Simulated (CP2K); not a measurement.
# C 1s spectrum of pyrrole

Pyrrole (C₄H₅N) as a free molecule: its C 1s excitations, computed by linear-response time-dependent DFT in CP2K (PBE with 45 % exact exchange, aug-cc-pVDZ basis) at a relaxed geometry; the core level is corrected by the GW2X method. Each line is drawn as a Gaussian of 0.6 eV full width. Dashed lines mark the ionisation thresholds.

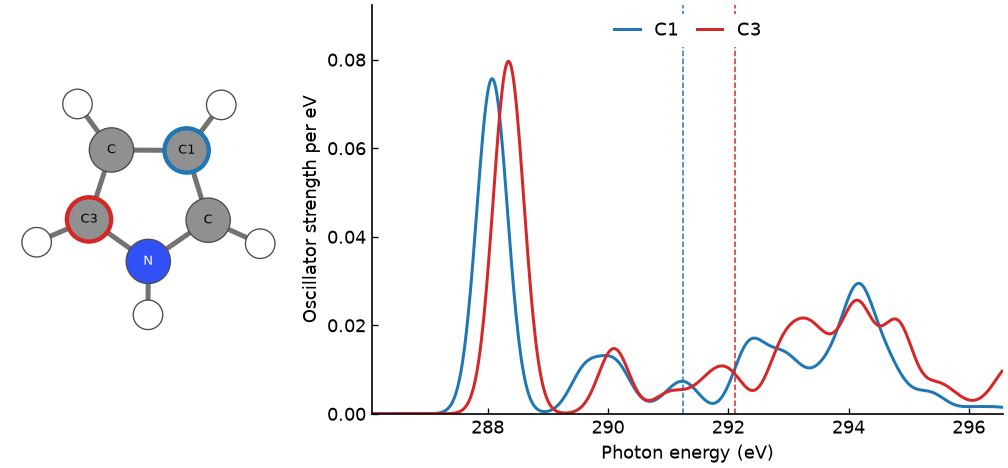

The first maxima lie at 288.1 eV for C1 (bonded to two C and H) and 288.3 eV for C3 (bonded to C, N and H). The level of C3 is the deepest: its ionisation energy, 292.1 eV, exceeds that of C1 by 0.9 eV. C1 and C3 stand for several atoms each with the same bonds; the curves are for one atom. Against measured spectra such C 1s lines come out up to 2.5 eV too high, by how much varies from molecule to molecule. Vibrations aren't included. Past the threshold the finite basis replaces the continuum by separate lines, which shouldn't be read one by one.

Run time: 16 s on 4 threads of Arm Neoverse V1, shared host (CP2K, core-level spectrum, PBEh(45%), all-electron, C4H5N, 10 atoms, basis aug-cc-pVDZ).
